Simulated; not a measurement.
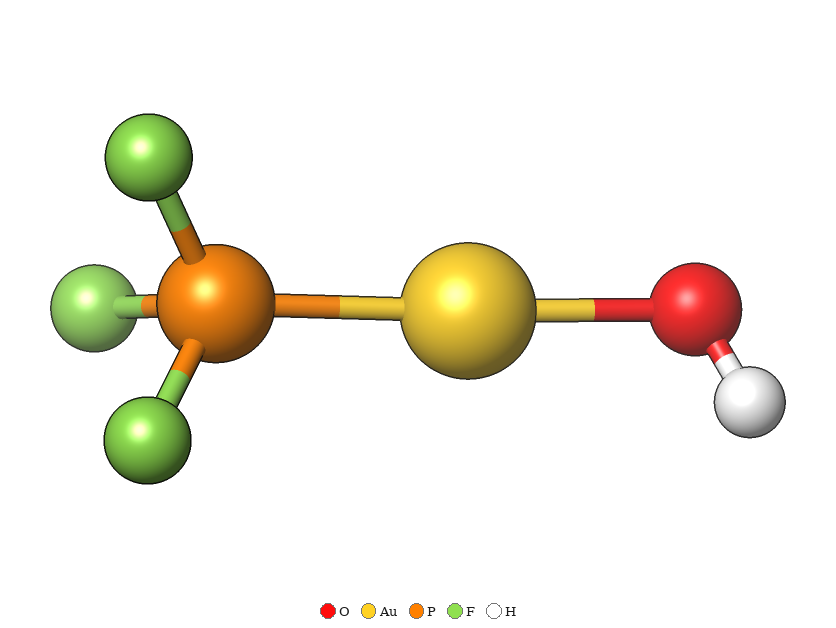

The picture shows the input geometry.

Input:

```yaml
crystal:
  periodic: [false, false, false]
  atoms:
    - {symbol: O, position_ang: [1.446093, -2.480656, 0.226582]}
    - {symbol: Au, position_ang: [0.506386, -0.782913, 0.093536]}
    - {symbol: P, position_ang: [-0.466146, 1.132002, -0.015261]}
    - {symbol: F, position_ang: [-1.899881, 1.165244, -0.590090]}
    - {symbol: F, position_ang: [0.178088, 2.246276, -0.871536]}
    - {symbol: F, position_ang: [-0.694404, 1.925565, 1.291532]}
    - {symbol: H, position_ang: [0.929863, -3.205509, -0.134764]}
basis:
  gaussian: {orbitals: def2-SVP}
magnetization: {spin_polarized: true, initial_magnetization: 0}
hamiltonian: {xc: {name: PBE}, dispersion: d3bjatm}
md: {timestep: 1 fs, n_steps: 30, ensemble: nve, temperature: 700, initial_velocities: maxwell_boltzmann, seed: 740}
```

Command:

```sh
dft run in.yaml --threads 4 --pin off --events-out ev --progress --plain --max-ram 10444MiB
```

Output (its end):

```
mean field -23175.14985989 eV, -851.6710486702 hartree, gradient 6.1e-6 eV, S^2 0.000000; 1 other end points of the search recorded, 0 dependent functions left out
the calculation of the forces begins
reference -23175.14989953 eV, -851.6710501268 hartree; 35, 35 occupied and 76, 76 virtual orbitals, 1172 factors
md step    30: t =    30.00 fs  T =   429.8 K  F+E_penalty+E_count = -23175.30161247 eV  E_kin = 0.277766 eV  conserved = -23175.02384693 eV  (34 SCF iters, 3 dispersion substeps)
Total energy: -23175.30165210 eV, -851.6766269311 hartree
Atom 0 at     1.395471    -2.586425     0.049904 Å, force     0.031464    -0.508783    -1.072865 eV/Å
Atom 1 at     0.520695    -0.799478     0.122516 Å, force    -0.077135    -0.254183    -0.909488 eV/Å
Atom 2 at    -0.493250     1.168554    -0.015110 Å, force    -0.510077     0.446672    -1.047151 eV/Å
Atom 3 at    -2.036227     1.103440    -0.672479 Å, force     2.186097     0.451404     0.902220 eV/Å
Atom 4 at     0.212803     2.365016    -0.900279 Å, force    -0.889266    -1.313515     0.406596 eV/Å
Atom 5 at    -0.680331     2.062041     1.289121 Å, force    -0.470315    -0.066274     0.134668 eV/Å
Atom 6 at     1.420372    -3.058438    -0.857899 Å, force    -0.270768     1.244680     1.586021 eV/Å
Dipole moment:    -0.203867     0.305068    -0.191857 e Å
```

The run converged.

A run of the calculation behind this (7 atoms in its input) needed 62 s on 4 threads of Arm Neoverse V2. The host was shared, and the program was a development build.
